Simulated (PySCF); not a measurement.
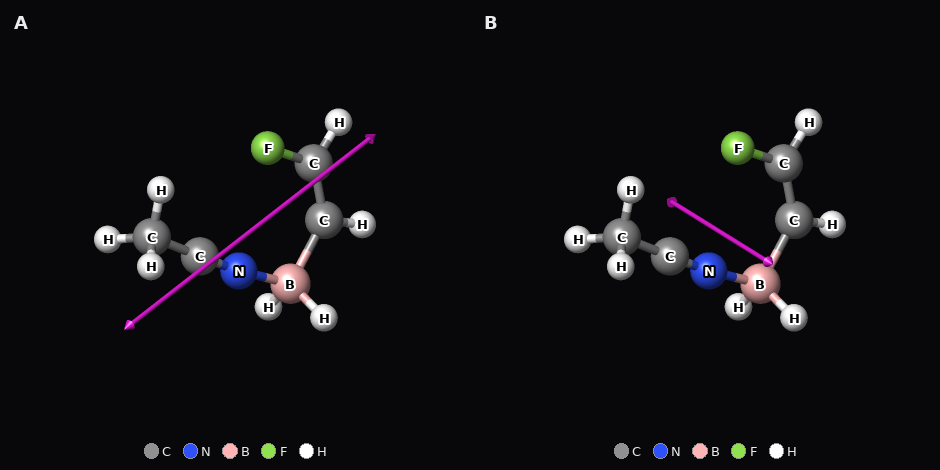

The double arrows show the directions of two transition dipoles from the ground state (lengths mean nothing). The computed structure is the end point of a GFN2-xTB optimisation. No frequency run is at hand to confirm it as a minimum. Level of theory: TDDFT ωB97X-D/def2-SVPD, vertical, gas phase, core orbitals frozen in the response (PySCF 2.14.0).

> One belongs to singlet state 5 and one to singlet state 7. Which is which?

A: state 5, 6.74 eV (184 nm), oscillator strength 0.060, mainly HOMO−1 → LUMO (weight 0.60).
B: state 7, 7.22 eV (172 nm), oscillator strength 0.021, of mixed character, with the largest part HOMO → LUMO+5 (weight 0.35).

The geometry is semi-empirical. Around B such bond lengths and angles can be off by a tenth of an ångström or more and by several degrees, and values that hang on the shape move with them.

Cost: the TDDFT wB97X-D/def2-SVPD run behind this (14 atoms in its input) needed 69 s on one thread of Arm Neoverse N1, with a peak memory of 0.82 GiB. The host was shared, so the time is rough.
